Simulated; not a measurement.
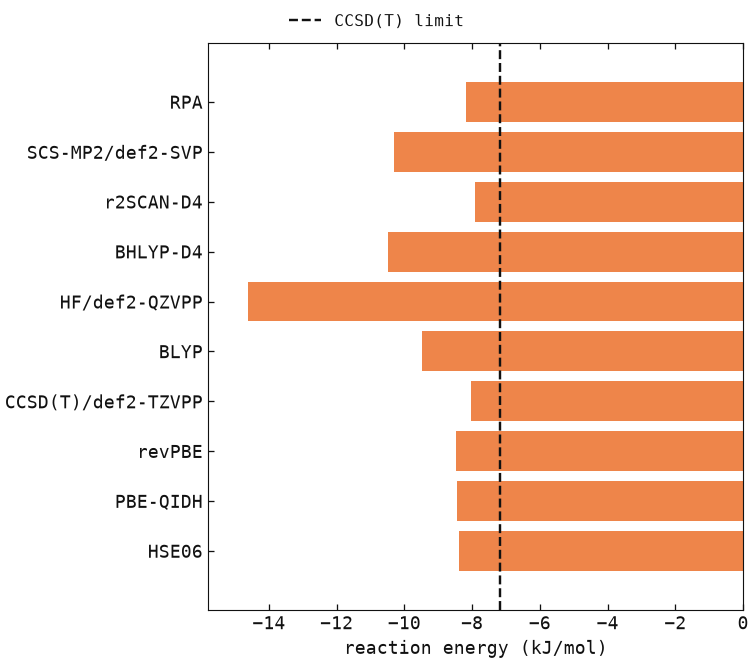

Electronic reaction energy of C₂H₅BClF (CCB(F)Cl) + C₂H₇GaOS (C[O][Ga]([CH3])[SH]) → C₂H₆BFS (CCB(F)S) + C₂H₆ClGaO (C[O][Ga]([CH3])[Cl]) (SMILES in brackets) at several levels (functionals in def2-TZVPP unless a basis is named), isolated molecules at PBE0-D4 triple-zeta geometries, minima by their frequencies, no zero-point or thermal terms. The line is frozen-core CCSD(T) at the basis limit (MP2 extrapolated from triple and quadruple zeta, plus CCSD(T) less MP2 in a smaller set). RPA and PBE-QIDH hold a correlation term that converges slowly with the basis, so part of the distance to the limit is basis error. No dispersion term is added to BLYP, revPBE, PBE-QIDH and HSE06. The distance of SCS-MP2/def2-SVP and CCSD(T)/def2-TZVPP to the limit includes basis error.

Which level comes closest to the line (CCSD(T) limit), and which misses most?

Answer. Closest r2SCAN-D4 (−7.9 kJ/mol), against −7.2 kJ/mol; farthest HF/def2-QZVPP (−14.6 kJ/mol).

Give the values.

Answer.
```
             level  kJ/mol  less CCSD(T) limit
               RPA    −8.2                −1.0
  SCS-MP2/def2-SVP   −10.3                −3.1
         r2SCAN-D4    −7.9                −0.7
          BHLYP-D4   −10.5                −3.3
     HF/def2-QZVPP   −14.6                −7.4
              BLYP    −9.5                −2.3
CCSD(T)/def2-TZVPP    −8.0                −0.8
            revPBE    −8.5                −1.3
          PBE-QIDH    −8.4                −1.3
             HSE06    −8.4                −1.2
     CCSD(T) limit    −7.2                 0.0
```

Known limits of this run: no scalar relativity up to krypton; outer-core shells are correlated without core-valence functions, which makes the correlated values less sure; one conformer of each flexible molecule.
